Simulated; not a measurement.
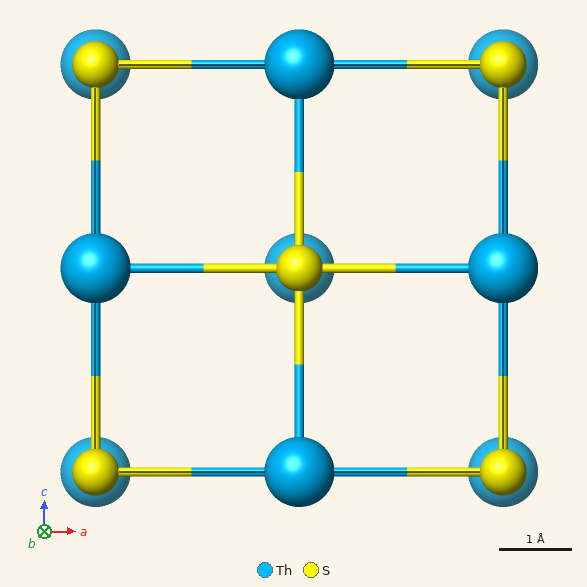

This ball-and-stick model is shown along the b axis. The conventional unit cell is outlined; an atom on or near a face, edge or corner is repeated at each equivalent position.

Edges and angles: a = 5.69 Å, b = 5.69 Å, c = 5.69 Å, α = 90.00°, β = 90.00°, γ = 90.00°.

The composition is ThS.

Q: State the lattice type.

A: Face-centred cubic.

Q: What lies around Th?

A: Six S in an octahedral arrangement at about 2.8 Å.

Q: What is the topology of the bonding, in broad terms?

A: The bonds build a three-dimensional framework.

The initial geometry was a structure type known for this compound. The cell was then strained or its atoms displaced on purpose. It went into a calculation with the program.

A run of the PBEsol single point behind this (2 atoms in its input) needed 1.2 s of wall time on 4 threads (processor not recorded). The program was a development build.
